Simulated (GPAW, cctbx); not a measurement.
# Structure factors of CaS by PBE, LDA, RPBE and r²SCAN

CaS (space group Fm3̄m, No. 225), with a = 5.718 Å. The same cell was run with PBE, LDA, RPBE and r²SCAN in GPAW, and the bars show how far three structure factors of the conventional cell lie from those by PBE. The cell and the atoms were relaxed with PBE first. Core electrons are frozen as in free atoms, for r²SCAN as in those by PBE.

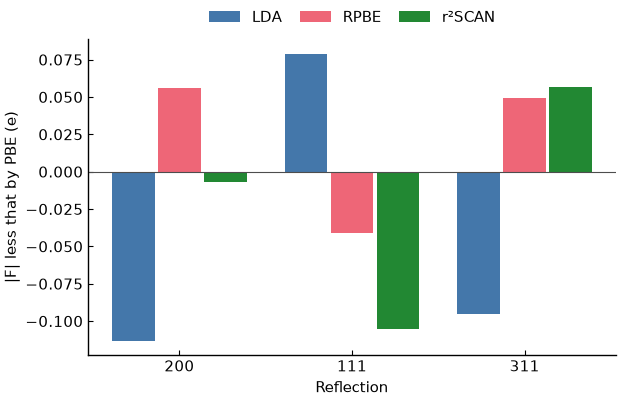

| functional | F(200) (e) | F(111) (e) | F(311) (e) |
| --- | --- | --- | --- |
| PBE | 108.474 | 11.960 | 11.439 |
| LDA | 108.361 | 12.039 | 11.344 |
| RPBE | 108.530 | 11.919 | 11.488 |
| r²SCAN | 108.467 | 11.855 | 11.496 |

The largest difference is −0.113 e, by LDA on 200. For comparison, bonding itself changes |F| of 200 by 1.102 e with PBE, so the choice of functional is a small correction to it.

Unless a measurement is named, the values are calculated.

Wall times of the underlying runs (CaS), on shared hosts:

| program | run | level | atoms | k-mesh | cutoff | hardware | runs | wall time |
| --- | --- | --- | --- | --- | --- | --- | --- | --- |
| GPAW | SCF and density | PBE | 2 | 6×6×6 | 450 eV | 4 MPI ranks of Arm Neoverse V1 | 1 | 4.6 s |
| cctbx | structure factors | – | – | – | – | 1 thread of Arm Neoverse V1 | 3 | 0.32 to 0.36 s each |
| GPAW | SCF and density | LDA | 2 | 6×6×6 | 450 eV | 4 MPI ranks of Arm Neoverse V1 | 1 | 4.3 s |
| GPAW | SCF and density | RPBE | 2 | 6×6×6 | 450 eV | 4 MPI ranks of Arm Neoverse V1 | 1 | 4.7 s |
| GPAW | SCF and density | r2SCAN | 2 | 6×6×6 | 450 eV | 4 MPI ranks of Arm Neoverse V1 | 1 | 7.7 s |

Each time is that of one step. Some steps read the files of earlier runs, which need not all be listed here.
